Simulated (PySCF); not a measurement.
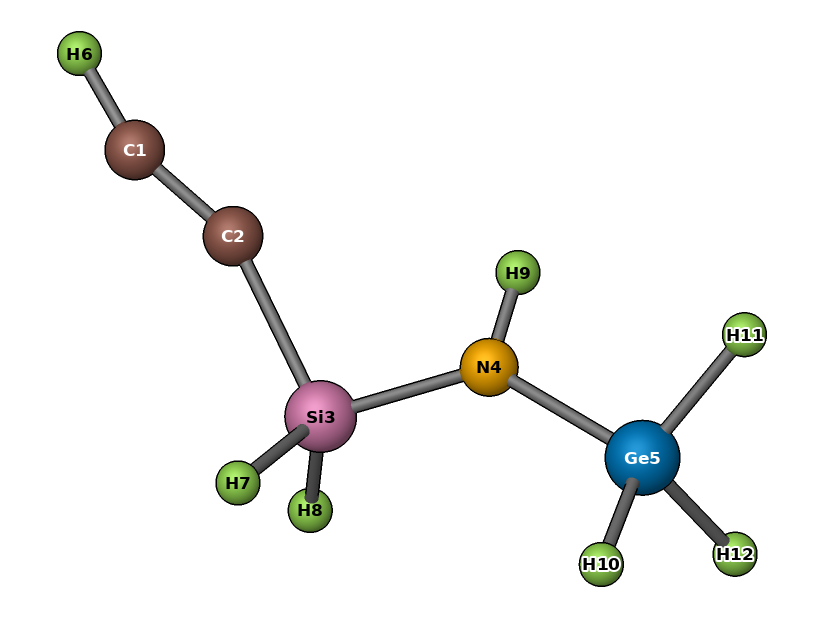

The questions are on isotropic NMR shieldings of the C atoms. Geometry: a frame of a GFN2-xTB molecular-dynamics simulation, not a minimum. Properties computed with GIAO PBE0/pcSseg-1 NMR shielding, non-relativistic, gas phase (PySCF 2.14.0).

Give the isotropic NMR shieldings of the C atoms atom by atom.

```tsv
atom	σ (ppm)
C1	81.0
C2	87.8
```

The PBE0/pcSseg-1 NMR shielding run behind this (12 atoms in its input) needed 39 s on one thread (processor not recorded).
